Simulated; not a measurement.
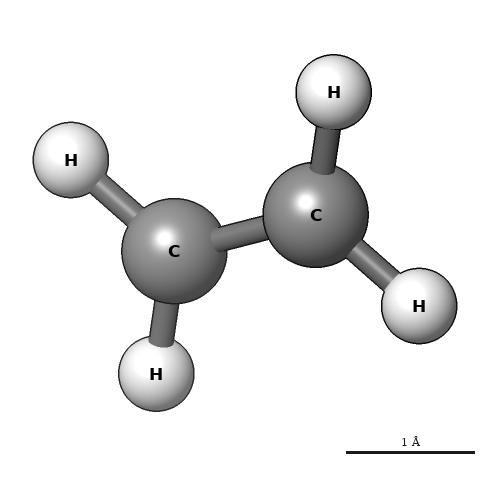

Ball-and-stick drawing of a structure. Every bond is drawn as one stick, whatever its order.

The geometry was computed by an optimisation with PBE0-D4/def2-TZVP. No frequency run is at hand to confirm it as a minimum.

### What is the molecular formula?

C₂H₄, 6 atoms: 2 carbon and 4 hydrogen.

### How many sets of symmetry-equivalent atoms are there?

2: 2 C, 4 H.

### Count the bonded pairs by element.

4 C–H, 1 C–C. Sticks follow a distance rule.

Timing: the PBE0-D4/def2-TZVP relaxation behind this (6 atoms in its input) needed 2.1 s of wall time on 4 threads (processor not recorded). The program was a development build.
